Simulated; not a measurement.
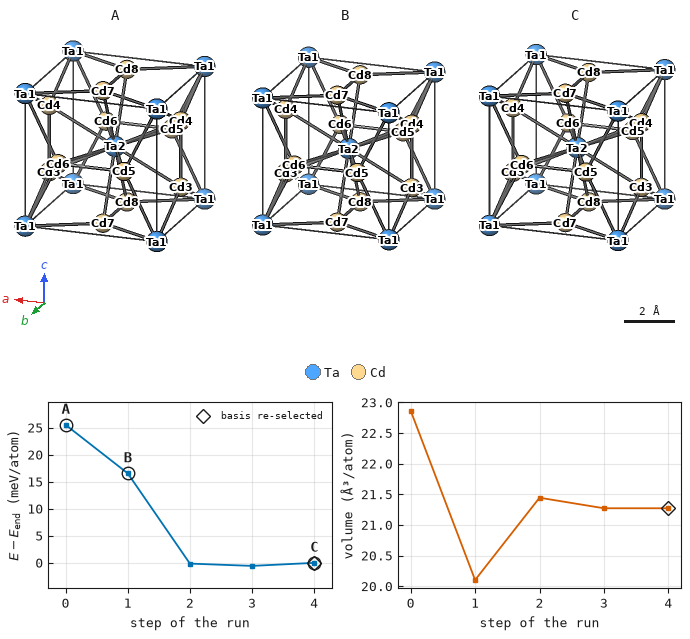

Frames of a relaxation of a crystal of TaCd3 (built on the A15_223 type) (coarse preliminary run), marked on the history of the run. The picture is a ball-and-stick view of the cell of the calculation, seen from a free direction.

Case: A15 type (Pm-3n, No. 223).

Computed with an electronic-structure code, DFT PBE, scalar-relativistic, plane waves, PAW.

The input:
```yaml
crystal:
  lattice:
    - [5.6766765584, 0.0, 0.0]
    - [0.0, 5.6766765584, 0.0]
    - [0.0, 0.0, 5.6766765584]
  atoms:
    - { symbol: Ta, position: [0.0, 0.0, 0.0] }
    - { symbol: Ta, position: [0.5, 0.5, 0.5] }
    - { symbol: Cd, position: [0.0, 0.5, 0.25] }
    - { symbol: Cd, position: [0.0, 0.5, 0.75] }
    - { symbol: Cd, position: [0.25, 0.0, 0.5] }
    - { symbol: Cd, position: [0.75, 0.0, 0.5] }
    - { symbol: Cd, position: [0.5, 0.75, 0.0] }
    - { symbol: Cd, position: [0.5, 0.25, 0.0] }
basis:
  ecutwfc: 420
kpoints:
  mp_grid: { grid: [4, 4, 4] }
hamiltonian:
  xc: pbe
scf:
  occupations: { method: gaussian, width: 0.1 }
  lower_state_search: "off"
output:
  forces: true
  stress: true
  eigenvalues: true
relax:
  adjacent_minimum: "off"
  f_tol: 0.04
  max_steps: 70
  cell: { stress_tol: 0.4 }
```

Run as
```bash
dft run input.yaml --threads 1 --pin off --max-ram 2560MiB --backend cpu --events-out ev --progress --plain --runs-dir out
```

**Describe the path.**

Over 3 accepted moves (4 points after the start) the energy falls by 25.5 meV per atom. All forces vanish by symmetry, so only the cell relaxes. The pressure goes from −4.76 to −0.03 GPa. The SCF was repeated once at an unchanged geometry on a basis and grid sized afresh for the cell, which shifted the energy by 0.6 meV per atom at most. No atom moves by more than 0.005 Å relative to the cell. The volume changes by −7.0 %, with a = b = c 5.677 → 5.542 Å (−2.4 %). Some distances before and after: Ta1–Cd3 3.173 → 3.098 Å, Cd3–Cd4 2.838 → 2.771 Å. The space group stays Pm-3n (No. 223). The run took 49 s on 1 thread of Arm Neoverse V2, on a shared host, peak memory 0.48 GiB. From step 0 to 1: volume −12.1 %, energy −9.0 meV per atom. From step 1 to 4: volume +5.8 %, energy −16.6 meV per atom.

```json
{"step": "0", "E − E(0), meV/atom": "0.00", "pressure, GPa": "-4.76", "volume, Å³/atom": "22.866", "note": ""}
{"step": "1", "E − E(0), meV/atom": "-8.98", "pressure, GPa": "5.12", "volume, Å³/atom": "20.103", "note": ""}
{"step": "2", "E − E(0), meV/atom": "-25.68", "pressure, GPa": "-0.64", "volume, Å³/atom": "21.446", "note": ""}
{"step": "3", "E − E(0), meV/atom": "-26.11", "pressure, GPa": "-0.02", "volume, Å³/atom": "21.274", "note": ""}
{"step": "4", "E − E(0), meV/atom": "-25.55", "pressure, GPa": "-0.03", "volume, Å³/atom": "21.274", "note": "same geometry, new basis"}
```
